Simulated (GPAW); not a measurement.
# Electron bands of SiO₂

A single layer of SiO₂ with a hexagonal cell, 1.8 Å from its lowest to its highest nuclei, a = 2.706 Å in the plane. The plot shows bands computed with PBE in GPAW (a plane-wave cutoff of 600 eV). Dots are the computed points. Zero is the top of the valence band.

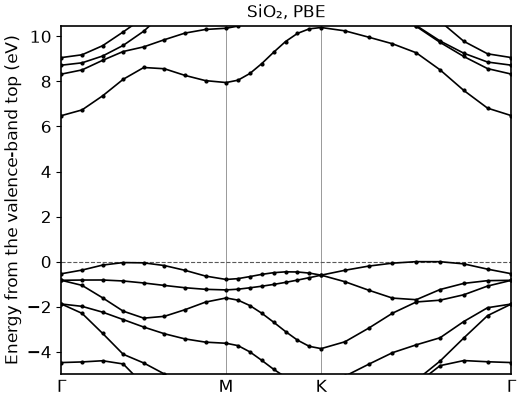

On the lines shown, the highest filled state is between Γ and K (about 50 % of the way from Γ), the lowest empty one at Γ. That makes an indirect gap of 6.48 eV. Vertical transitions start at 7.02 eV, at Γ. PBE as a rule gives too small a gap, so the measured one is probably larger.

```
point  highest filled (eV)  lowest empty (eV)  difference (eV)
    Γ                −0.54               6.48             7.02
    M                −0.79               7.95             8.74
    K                −0.60              10.39            10.99
```

Wall times in the study that this comes from, which may hold more runs than are used here (GPAW, PBE, SiO2, 3 atoms, cutoff 600 eV), all on 4 MPI ranks of Arm Neoverse V2, shared host:

| run | k-mesh | wall time |
| --- | --- | --- |
| SCF | 15×15×1 | 7.5 s |
| bands | – | 5.5 s |

Each time is that of one step. Some steps read the files of earlier runs, which need not all be listed here.
